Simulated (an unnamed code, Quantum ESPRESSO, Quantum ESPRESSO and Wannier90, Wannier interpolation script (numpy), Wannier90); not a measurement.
# Berry curvature and Hall response of 2H MoClBr monolayer

How large a transverse current does the Berry curvature of 2H MoClBr monolayer drive, and how does it follow the filling?

Method: PBE with U = 1 eV on Mo, plane waves, spinors with spin–orbit coupling; Wannier interpolation, in Quantum ESPRESSO and Wannier90.

## Step 1: Starting point

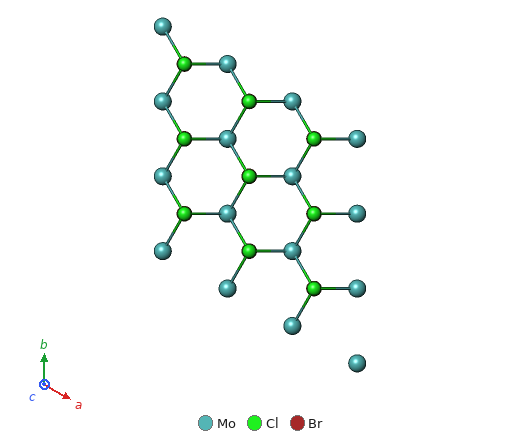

The cell as given, from above (molybdenum teal, chlorine green, bromine red). 3×3×1 cells are drawn. Bonds to atoms that aren't drawn are left out. Some periodic images of atoms are drawn too.

The cell holds 3 atoms: 1 Mo, 1 Cl and 1 Br. Its edges and angles: a = 3.376 Å, b = 3.376 Å, c = 16.430 Å, α = 90.0°, β = 90.0°, γ = 120.0°. own sheet built from covalent radii, 13 A of vacuum; start for a relaxation. Vacuum lies along c.

 

## Step 2: Coarse relaxation

The built sheet is only a guess, so atoms and in-plane cell are relaxed first, cheaply: no spin–orbit coupling and a coarse mesh. The height of the cell is held.

Input file input.yaml:

```yaml
crystal:
  lattice:
    - [3.3761, 0.0, 0.0]
    - [-1.68805, 2.923788, 0.0]
    - [0.0, 0.0, 16.43]
  atoms:
    - { symbol: Mo, position: [0.0, 0.0, 0.50542513], spin: 2.0 }
    - { symbol: Cl, position: [0.33333333, 0.66666667, 0.60155846] }
    - { symbol: Br, position: [0.33333333, 0.66666667, 0.39301641] }
magnetization:
  spin_polarized: true
kpoints:
  mp_grid: { grid: [6, 6, 1] }
scf:
  occupations: { method: fermi_dirac, width: 0.05 }
  max_iter: 100
hamiltonian:
  xc: pbe
  hubbard: { sites: [{ species: Mo, l: d, u_eff: 1.0 }] }
relax:
  adjacent_minimum: "off"
  f_tol: 0.05
  max_steps: 40
  cell: { fix: [c, alpha, beta] }
```

The run is started by

```
$ dft run input.yaml --threads 4 --pin off --max-ram 10240MiB --backend cpu --events-out ev --progress --plain --runs-dir out
```

Numbers of over 12 decimals in the logs are rounded to 6 here.

What it wrote:

```text
Mo: projections on atomic orbitals take those of the free atom [Ar 3d10] 4s2 4p6 4d5 5s1, of charge +0.00 (hamiltonian.pseudopotentials.projection_atoms); the dataset's partial waves leave at most 6.0e-6 of an orbital's norm unspanned inside its sphere
[...]
cell:  # Å, volume = 172.5324 Å³
    - [3.482180, 0.0, 0]
    - [-1.741090, 3.015656, 0]
    - [0, 0, 16.43]
  atoms:
    - { symbol: Mo, position: [-3.7007434016308455e-17, -2.467162295326584e-17, 0.508324] }
    - { symbol: Cl, position: [0.333333, 0.666667, 0.597268] }
    - { symbol: Br, position: [0.333333, 0.666667, 0.394408] }
[key lines of the parts left out:]
SCF converged after 9 iterations
Magnetization: 1.9999 μB (15.0000 up, 13.0000 down)
Free energy (F): -8817.898289 eV
Fermi energy:    1.385700 eV
P = ⅓ Tr σ = 0.0212 GPa (0.212 kbar)
```

The job ended after 11 s (4 threads of Arm Neoverse V1, shared host; peak memory 0.48 GiB).

The steps of the relaxation:

```csv
step,energy less that of the first step (eV),largest force component (eV/Å),pressure (GPa),volume (Å³)
1,0.0000,0.0975,0.92,162.18
2,-0.0407,0.2897,-0.04,172.81
3,-0.0393,0.2833,-0.58,173.23
4,-0.0481,0.0997,-0.04,172.75
5,-0.0490,0.0117,0.02,172.53
6*,-0.0494,0.0116,0.02,172.53
```

Relaxation steps marked * repeat the geometry before them on a plane-wave basis chosen anew for their cell, so energy and pressure can jump there. Relaxation step 3 was tried and not accepted.

The run keeps the 6 symmetry operations that it works with, so distortions that break them were not tested.

```csv
cell as run,before,after,change
a (Å),3.376,3.482,+3.1 %
b (Å),3.376,3.482,+3.1 %
```

The atoms that moved most (Å, along periodic axes as changes of fractional coordinates times the final cell, across vacuum about the mean position):

```csv
atom,dx,dy,dz,length
Cl2,0.000,0.000,-0.070,0.070
Mo1,0.000,0.000,0.048,0.048
Br3,0.000,0.000,0.023,0.023
```

Final coordinates:

```
Mo Cl Br
1.0
     3.48218    0.00000    0.00000
    -1.74109    3.01566    0.00000
     0.00000    0.00000   16.43000
Mo Cl Br
1 1 1
Direct
  0.00000 0.00000 0.50832
  0.33333 0.66667 0.59727
  0.33333 0.66667 0.39441
```

## Step 3: Relaxation

A finer mesh and a tighter force limit carry the relaxation on; a new start also renews the basis for the changed cell.

input.yaml, the sections that differ from step 2:

```yaml
crystal:
  lattice:
    - [3.4821796799, 0.0, 0.0]
    - [-1.74108984, 3.0156560634, 0.0]
    - [0.0, 0.0, 16.43]
  atoms:
    - { symbol: Mo, position: [0.0, 0.0, 0.5083238346], spin: 2.0 }
    - { symbol: Cl, position: [0.3333333333, 0.6666666667, 0.5972680444] }
    - { symbol: Br, position: [0.3333333333, 0.6666666667, 0.394408121] }
kpoints:
  mp_grid: { grid: [8, 8, 1] }
relax:
  adjacent_minimum: "off"
  f_tol: 0.01
  max_steps: 60
  cell: { fix: [c, alpha, beta] }
# magnetization, scf, hamiltonian: as in step 2
```

What it wrote:

```text
[...]
Crystal: 3 atoms, lattice volume = 172.532 Å³
Basis set: ecut = 420 eV, 3361 PW (Γ), exchange–correlation on 48×48×240 points (8 copies of the dense FFT grid, shifted against one another)
Bands: 19, of which v1, the nominal top of the filled ones, is band 14 counted from 1 (13 counted from 0)
Symmetry: 6 space group operations
[...]
--- Relaxed structure (3 steps of the walk, 3 accepted, 1 SCFs on fresh bases) ---
[...]
cell:  # Å, volume = 172.6353 Å³
    - [3.483218, 2.8876227768316183e-11, 0]
    - [-1.741609, 3.016555, 0]
    - [0, 0, 16.43]
  atoms:
    - { symbol: Mo, position: [0, -3.701783247055186e-17, 0.508427] }
    - { symbol: Cl, position: [0.333333, 0.666667, 0.597324] }
    - { symbol: Br, position: [0.333333, 0.666667, 0.394249] }
[key lines of the parts left out:]
SCF converged after 9 iterations
Magnetization: 2.0000 μB (15.0000 up, 13.0000 down)
Free energy (F): -8817.898323 eV
Fermi energy:    1.352370 eV
P = ⅓ Tr σ = -0.0051 GPa (-0.051 kbar)
```

Run time: 9.8 s. Hardware: 4 threads; peak memory 0.49 GiB; 36 s of CPU time.

Little changed from the start: no atom moved by 0.005 Å and no cell edge by 0.1 %.

The relaxations use PAW potentials, the runs below norm-conserving ones.

## Step 4: Self-consistent run

Anomalous and spin Hall currents need spin–orbit coupling here, so the states are spinors from the start. The run fixes the density and the energy scale for the windows of the Wannier step. With the coupling on, the direction of the moments lowers the symmetry and decides which components may be finite.

Starting order: parallel moments, majority spin along (0.00, 0.00, 1.00).

Input file scf.in:

```
&control
  calculation = 'scf', prefix = 'w', outdir = './tmp', pseudo_dir = './pseudo'
/
&system
  ibrav = 0, nat = 3, ntyp = 3
  ecutwfc = 68
  occupations = 'smearing', smearing = 'fd', degauss = 0.003675
  nbnd = 39
  noncolin = .true., lspinorb = .true.
  starting_magnetization(1) = 0.214, angle1(1) = 0.0000, angle2(1) = 0.0000
/
&electrons
  conv_thr = 1e-09, mixing_beta = 0.4, mixing_mode = 'plain', electron_maxstep = 100
/
CELL_PARAMETERS angstrom
 3.48321822 0.00000000 0.00000000
 -1.74160911 3.01655547 -0.00000000
 0.00000000 -0.00000000 16.43000000
ATOMIC_SPECIES
 Mo 1.0 Mo.upf
 Cl 1.0 Cl.upf
 Br 1.0 Br.upf
ATOMIC_POSITIONS crystal
 Mo 0.00000000 -0.00000000 0.50842698
 Cl 0.33333333 0.66666667 0.59732383
 Br 0.33333333 0.66666667 0.39424920
K_POINTS automatic
 7 7 1 0 0 0
HUBBARD ortho-atomic
 U Mo-4d 1.0
```

The run is started by

```
$ OMP_NUM_THREADS=1 mpirun -n 4 pw.x -nk 4 -in scf.in > scf.out
```

What it wrote:

```text
[excerpt: banner, timings and solver notes left out]
Program PWSCF v.7.5 starts
     bravais-lattice index     =            0
     lattice parameter (alat)  =       6.5823  a.u.
     unit-cell volume          =    1165.0006 (a.u.)^3
     number of atoms/cell      =            3
     number of atomic types    =            3
     number of electrons       =        28.00
     number of Kohn-Sham states=           39
     kinetic-energy cutoff     =      68.0000  Ry
     charge density cutoff     =     272.0000  Ry
     scf convergence threshold =      1.0E-09
     mixing beta               =       0.4000
     number of iterations used =            8  plain     mixing
     Exchange-correlation= PBE
                           (   1   4   3   4   0   0   0)
     Noncollinear calculation with spin-orbit
     Hubbard projectors: ortho-atomic
     Hubbard parameters of DFT+U (Dudarev formulation) in eV:
     U(Mo-4d) =  1.0000
     Internal variables: lda_plus_u =T, lda_plus_u_kind = 0
     Internal variables: orbital_resolved =F, hub_pot_fix =F, apply_U = F
     celldm(1)=   6.582328  celldm(2)=   0.000000  celldm(3)=   0.000000
     celldm(4)=   0.000000  celldm(5)=   0.000000  celldm(6)=   0.000000
     crystal axes: (cart. coord. in units of alat)
               a(1) = (   1.000000   0.000000   0.000000 )
               a(2) = (  -0.500000   0.866025  -0.000000 )
               a(3) = (   0.000000  -0.000000   4.716902 )
     reciprocal axes: (cart. coord. in units 2 pi/alat)
               b(1) = (  1.000000  0.577350  0.000000 )
               b(2) = ( -0.000000  1.154701  0.000000 )
               b(3) = ( -0.000000  0.000000  0.212004 )
     PseudoPot. # 1 for Mo read from file:
     ./pseudo/Mo.upf
     Pseudo is Norm-conserving + core correction, Zval = 14.0
     Generated using ONCVPSP code by D. R. Hamann
     PseudoPot. # 2 for Cl read from file:
     ./pseudo/Cl.upf
     Pseudo is Norm-conserving + core correction, Zval =  7.0
     Generated using ONCVPSP code by D. R. Hamann
     PseudoPot. # 3 for Br read from file:
     ./pseudo/Br.upf
     Pseudo is Norm-conserving + core correction, Zval =  7.0
     Generated using ONCVPSP code by D. R. Hamann
     atomic species   valence    mass     pseudopotential
     Mo               14.00     1.00000     Mo( 1.00)
     Cl                7.00     1.00000     Cl( 1.00)
[... cut ...]
    -1.3807   0.2537   0.5283   0.8770   1.9682   2.1294   2.3108   2.6828
     2.9802   3.1699   5.8052   6.2580   6.2706   6.4313   7.0043
          k =-0.1429 0.5774 0.0000 ( 11014 PWs)   bands (ev):
   -60.7918 -59.6099 -36.4041 -35.9819 -34.1648 -33.5658 -33.4512 -32.7948
   -16.2544 -16.2206 -14.7613 -14.6094  -6.2403  -6.0105  -5.2372  -5.1761
    -5.0041  -4.8930  -4.5569  -4.4581  -3.3594  -3.1181  -2.9086  -2.7918
    -1.1941   0.3553   0.5465   1.1769   2.1759   2.2592   2.4010   3.0176
     3.1114   3.1390   5.3908   5.7909   6.7184   7.1198   7.7654
          k =-0.2857 0.4949 0.0000 ( 11011 PWs)   bands (ev):
   -60.7908 -59.6097 -36.4082 -35.9814 -34.1662 -33.5642 -33.4524 -32.8043
   -16.2371 -16.1974 -14.7326 -14.5764  -5.9953  -5.7566  -5.4296  -5.2631
    -5.1238  -4.8482  -4.4229  -4.2447  -3.7199  -3.6279  -3.2775  -2.9944
    -1.0306   0.2956   0.6912   1.2950   1.9981   2.0614   2.5666   2.9256
     3.1874   3.3118   5.8758   6.2649   6.7870   7.1100   7.8357
     the Fermi energy is     1.3708 ev
!    total energy              =    -204.75472534 Ry
     estimated scf accuracy    <          9.4E-10 Ry
     smearing contrib. (-TS)   =      -0.00035108 Ry
     internal energy E=F+TS    =    -204.75437426 Ry
     The total energy is F=E-TS. E is the sum of the following terms:
     one-electron contribution =    -769.31509442 Ry
     hartree contribution      =     386.82730207 Ry
     xc contribution           =     -39.96382501 Ry
     ewald contribution        =     217.63852158 Ry
     Hubbard energy            =       0.05872152 Ry
     total magnetization       =    -0.00     0.00     1.99 Bohr mag/cell
     absolute magnetization    =     2.06 Bohr mag/cell
     convergence has been achieved in  16 iterations
     XML data file, charge density, pseudopotentials, collected wavefunctions
     Called by init_run:
     Called by electrons:
     Called by c_bands:
     Called by *egterg:
     Called by h_psi:
     General routines
     Parallel routines
     Hubbard U routines
=------------------------------------------------------------------------------=
   JOB DONE.
=------------------------------------------------------------------------------=
Note: The following floating-point exceptions are signalling: IEEE_UNDERFLOW_FLAG
Note: The following floating-point exceptions are signalling: IEEE_UNDERFLOW_FLAG
Note: The following floating-point exceptions are signalling: IEEE_UNDERFLOW_FLAG
Note: The following floating-point exceptions are signalling: IEEE_UNDERFLOW_FLAG
Note: The following floating-point exceptions are signalling: IEEE_UNDERFLOW_FLAG
Note: The following floating-point exceptions are signalling: IEEE_UNDERFLOW_FLAG
Note: The following floating-point exceptions are signalling: IEEE_UNDERFLOW_FLAG
```

Numbers from this step:

| Quantity | Value |
| --- | --- |
| Fermi energy | 1.371 eV |
| magnetization | 0, 0, 1.99 μB |
| absolute magnetization | 2.06 μB |

Spin moment in the sphere by atom:

```csv
atom,x (μB),y (μB),z (μB),size
Mo1,0.00,0.00,1.44,1.44
Cl2,0.00,0.00,0.01,0.01
Br3,0.00,0.00,0.11,0.11
```

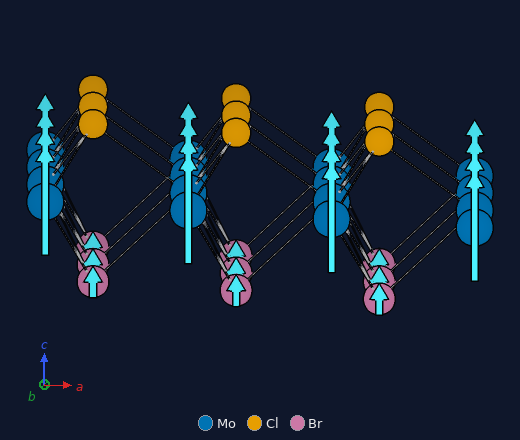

Spin moment in the sphere as arrows, the longest 1.44 μB. Each arrow also spans its atom, so small moments look longer than they are. Bonds to atoms that aren't drawn are left out. 3×3×1 cells are drawn. Some periodic images of atoms are drawn too.

The run ends ferromagnetic, in the typed pattern.

## Step 5: Reference path

A path that lies mostly off the mesh serves as the test of the interpolation.

Input file bands.in:

```
&control
  calculation = 'bands', prefix = 'w', outdir = './tmp', pseudo_dir = './pseudo', verbosity = 'low'
/
&system
  ibrav = 0, nat = 3, ntyp = 3
  ecutwfc = 68
  occupations = 'smearing', smearing = 'fd', degauss = 0.003675
  nbnd = 39
  noncolin = .true., lspinorb = .true.
  starting_magnetization(1) = 0.214, angle1(1) = 0.0000, angle2(1) = 0.0000
/
&electrons
  conv_thr = 1e-09, mixing_beta = 0.4, mixing_mode = 'plain', electron_maxstep = 100, diago_full_acc = .true.
/
CELL_PARAMETERS angstrom
 3.48321822 0.00000000 0.00000000
 -1.74160911 3.01655547 -0.00000000
 0.00000000 -0.00000000 16.43000000
ATOMIC_SPECIES
 Mo 1.0 Mo.upf
 Cl 1.0 Cl.upf
 Br 1.0 Br.upf
ATOMIC_POSITIONS crystal
 Mo 0.00000000 -0.00000000 0.50842698
 Cl 0.33333333 0.66666667 0.59732383
 Br 0.33333333 0.66666667 0.39424920
K_POINTS crystal_b
4
 0.00000000 0.00000000 0.00000000 10
 0.50000000 0.00000000 0.00000000 10
 0.33333333 0.33333333 -0.00000000 10
 0.00000000 0.00000000 0.00000000 10
HUBBARD ortho-atomic
 U Mo-4d 1.0
```

The run is started by

```
$ OMP_NUM_THREADS=1 mpirun -n 4 pw.x -nk 4 -in bands.in > bands.out
```

What it wrote:

```text
[excerpt: banner, timings and solver notes left out]
[banner, memory and clock lines left out]
     bravais-lattice index     =            0
     lattice parameter (alat)  =       6.5823  a.u.
     unit-cell volume          =    1165.0006 (a.u.)^3
     number of atoms/cell      =            3
     number of atomic types    =            3
     number of electrons       =        28.00
     number of Kohn-Sham states=           39
     kinetic-energy cutoff     =      68.0000  Ry
     charge density cutoff     =     272.0000  Ry
     Exchange-correlation= PBE
[...]
     Hubbard U routines
Note: The following floating-point exceptions are signalling: IEEE_UNDERFLOW_FLAG
Note: The following floating-point exceptions are signalling: IEEE_UNDERFLOW_FLAG
Note: The following floating-point exceptions are signalling: IEEE_UNDERFLOW_FLAG
Note: The following floating-point exceptions are signalling: IEEE_UNDERFLOW_FLAG
Note: The following floating-point exceptions are signalling: IEEE_UNDERFLOW_FLAG
Note: The following floating-point exceptions are signalling: IEEE_UNDERFLOW_FLAG
Note: The following floating-point exceptions are signalling: IEEE_UNDERFLOW_FLAG
```

## Step 6: Non-self-consistent run

This interface needs every point of a uniform mesh, without symmetry, and many empty states for the outer window.

Input file nscf.in:

```
&control
  calculation = 'nscf', prefix = 'w', outdir = './tmp', pseudo_dir = './pseudo', verbosity = 'low'
/
&system
  ibrav = 0, nat = 3, ntyp = 3
  ecutwfc = 68
  occupations = 'smearing', smearing = 'fd', degauss = 0.003675
  nbnd = 102
  noncolin = .true., lspinorb = .true.
  starting_magnetization(1) = 0.214, angle1(1) = 0.0000, angle2(1) = 0.0000
  nosym = .true., noinv = .true.
/
&electrons
  conv_thr = 1e-09, mixing_beta = 0.4, mixing_mode = 'plain', electron_maxstep = 100, diago_full_acc = .true.
/
CELL_PARAMETERS angstrom
 3.48321822 0.00000000 0.00000000
 -1.74160911 3.01655547 -0.00000000
 0.00000000 -0.00000000 16.43000000
ATOMIC_SPECIES
 Mo 1.0 Mo.upf
 Cl 1.0 Cl.upf
 Br 1.0 Br.upf
ATOMIC_POSITIONS crystal
 Mo 0.00000000 -0.00000000 0.50842698
 Cl 0.33333333 0.66666667 0.59732383
 Br 0.33333333 0.66666667 0.39424920
K_POINTS crystal
25
 0.0000000000 0.0000000000 0.0000000000 0.04000000
 0.0000000000 0.2000000000 0.0000000000 0.04000000
 0.0000000000 0.4000000000 0.0000000000 0.04000000
 ... (the rest of the uniform mesh)
HUBBARD ortho-atomic
 U Mo-4d 1.0
```

The run is started by

```
$ OMP_NUM_THREADS=1 mpirun -n 4 pw.x -nk 4 -in nscf.in > nscf.out
```

What it wrote:

```text
[excerpt: banner, timings and solver notes left out]
[banner, memory and clock lines left out]
     bravais-lattice index     =            0
     lattice parameter (alat)  =       6.5823  a.u.
     unit-cell volume          =    1165.0006 (a.u.)^3
     number of atoms/cell      =            3
     number of atomic types    =            3
     number of electrons       =        28.00
     number of Kohn-Sham states=          102
     kinetic-energy cutoff     =      68.0000  Ry
     charge density cutoff     =     272.0000  Ry
[...]
Hubbard U routines
Note: The following floating-point exceptions are signalling: IEEE_UNDERFLOW_FLAG
Note: The following floating-point exceptions are signalling: IEEE_UNDERFLOW_FLAG
Note: The following floating-point exceptions are signalling: IEEE_UNDERFLOW_FLAG
Note: The following floating-point exceptions are signalling: IEEE_UNDERFLOW_FLAG
Note: The following floating-point exceptions are signalling: IEEE_UNDERFLOW_FLAG
Note: The following floating-point exceptions are signalling: IEEE_UNDERFLOW_FLAG
Note: The following floating-point exceptions are signalling: IEEE_UNDERFLOW_FLAG
[key lines of the parts left out:]
the Fermi energy is     1.3797 ev
```

Hardware: 4 MPI ranks.

## Step 7: Overlaps, projections and spin matrices

Overlaps between neighbouring points give spreads and the position operator; the spin matrices serve the spin current.

Input file pw2wan.in:

```
&inputpp
  outdir = './tmp', prefix = 'w', seedname = 'w'
  write_mmn = .true., write_amn = .true., write_spn = .true., spn_formatted = .true.
/
```

The run is started by

```
$ OMP_NUM_THREADS=1 mpirun -n 4 pw2wannier90.x -in pw2wan.in > pw2wannier90.out
```

What it wrote:

```text
[excerpt: banner, timings and solver notes left out]
[banner, memory and clock lines left out]
     Reading nscf_save data
     ./tmp/w.save/
     IMPORTANT: XC functional enforced from input :
     Exchange-correlation= PBE
                           (   1   4   3   4   0   0   0)
     Any further DFT definition will be discarded
     Please, verify this is what you really want
     Reading collected, re-writing distributed wavefunctions
      Spin CASE ( non-collinear )
  Wannier mode is: standalone
  -----------------
  *** Reading nnkp
  -----------------
[...]
0.000000    0.000000    2.398215  2  1  1    1.000000
[... cut ...]
  *** Compute  A projections
  Number of local k points =       25
  AMN calculated
  ---------------
  *** Compute  M
  ---------------
  Number of local k points =       25
  MMN calculated
  ------------------
  *** Compute  Spin
  ------------------
  Number of local k points =       25
  SPIN calculated
  *** Orbital terms are not computed
  *** SHC terms are not computed
  ----------------
  *** Write bands
  ----------------
  *** Plot info is not printed
  *** Parity info is not printed
  ------------
  *** Stop pp
  ------------
     Internal routines:
     Internal routines:
```

(Continued in part 2 of 3.)

[Logs and program files are shortened in this print: banners, set-up blocks, solver, clock and traceback lines can be left out without a mark of their own.]

[Logs are printed without paths, hosts, clocks, repeated set-up lines and the standing remarks that a program may print on its own settings, such as how far it seeks lower states.]

[Hosts, paths, dates, database ids (printed as entryN), source tags and the programs' standing remarks are cut or masked in the printed files.]

[Where a cell is said to come from a database of computed structures, the database is the Materials Project.]

[Lattice constants of own cells that a recipe calls measured were typed without a cited source.]
